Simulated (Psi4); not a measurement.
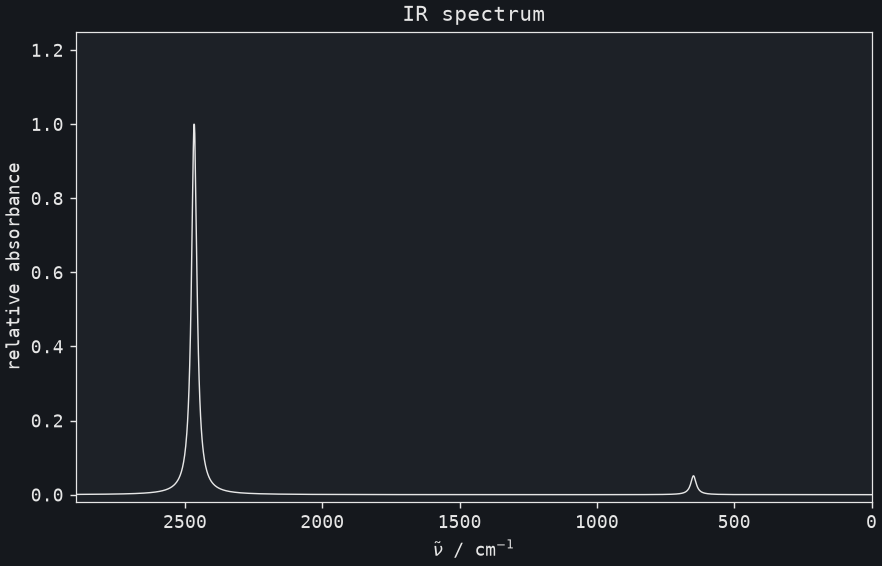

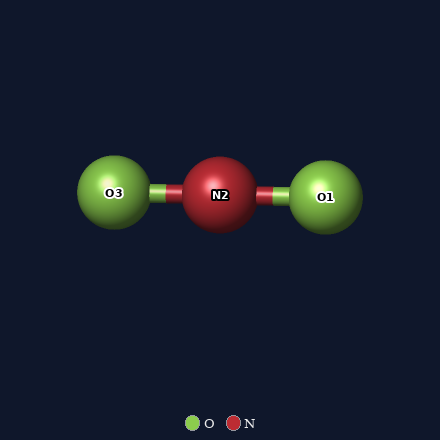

Infrared spectrum of NO₂⁺, SMILES O=[N+]=O. Unscaled harmonic wavenumbers and double-harmonic intensities, r2SCAN/def2-TZVP in Psi4 1.11, at a geometry relaxed at this level, isolated molecule. Modes within 2 cm⁻¹ of each other count as one line, with their intensities summed. Lorentzian lines of 24 cm⁻¹ full width. Close modes add up in the curve.

Question: List the modes.

Answer:
| cm⁻¹ | km/mol |
| --- | --- |
| 648.3 (×2) | 15.9 |
| 1441.1 | 0.0 |
| 2466.4 | 312.1 |

The Psi4 run behind this (3 atoms in its input) took 37 s of wall time on one thread of AMD EPYC 9R45 (Zen 5). The host was shared, so the time is rough.
